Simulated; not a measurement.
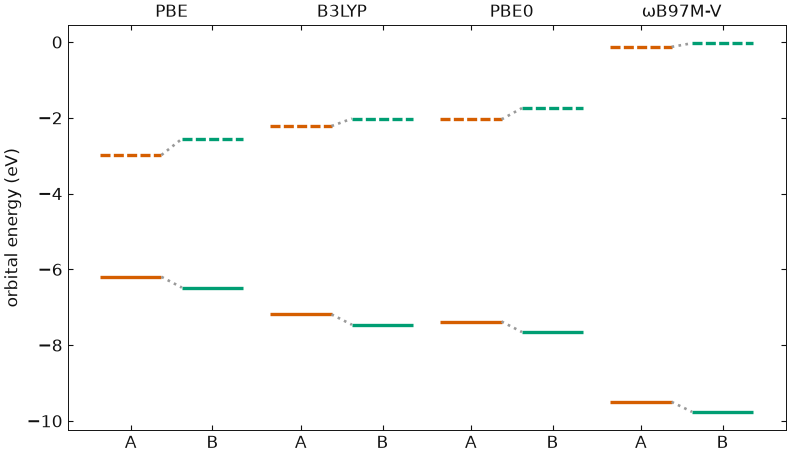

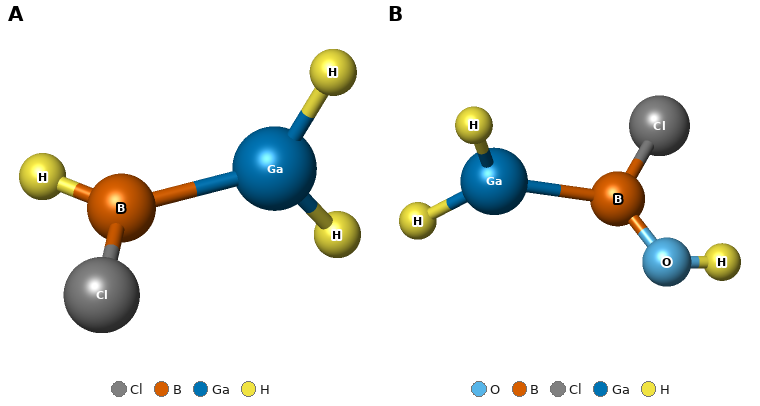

One change: A, GaBH₃Cl (SMILES Cl[BH][GaH2]), becomes B, GaBH₃OCl (SMILES O[B](Cl)[GaH2]). H on B is replaced by OH. HOMO (solid) and LUMO (dashed) computed in def2-TZVPP at PBE0-D4/def2-TZVP geometries, both minima by their frequencies, gas phase.

Q: What does the change do to HOMO and LUMO?

A: PBE: the HOMO falls by 0.28 eV, the LUMO rises by 0.43 eV, and the separation goes from 3.22 to 3.93 eV. B3LYP: the HOMO falls by 0.27 eV, the LUMO rises by 0.20 eV, and the separation goes from 4.97 to 5.44 eV. PBE0: the HOMO falls by 0.28 eV, the LUMO rises by 0.30 eV, and the separation goes from 5.34 to 5.91 eV. ωB97M-V: the HOMO falls by 0.26 eV, the LUMO rises by 0.10 eV, and the separation goes from 9.37 to 9.73 eV.

Q: Do the functionals agree on the effect?

A: They agree on the direction for both levels; the HOMO shift lies between −0.28 and −0.26 eV and the LUMO shift between 0.10 and 0.43 eV, while the separations themselves differ by up to 6.2 eV between functionals.
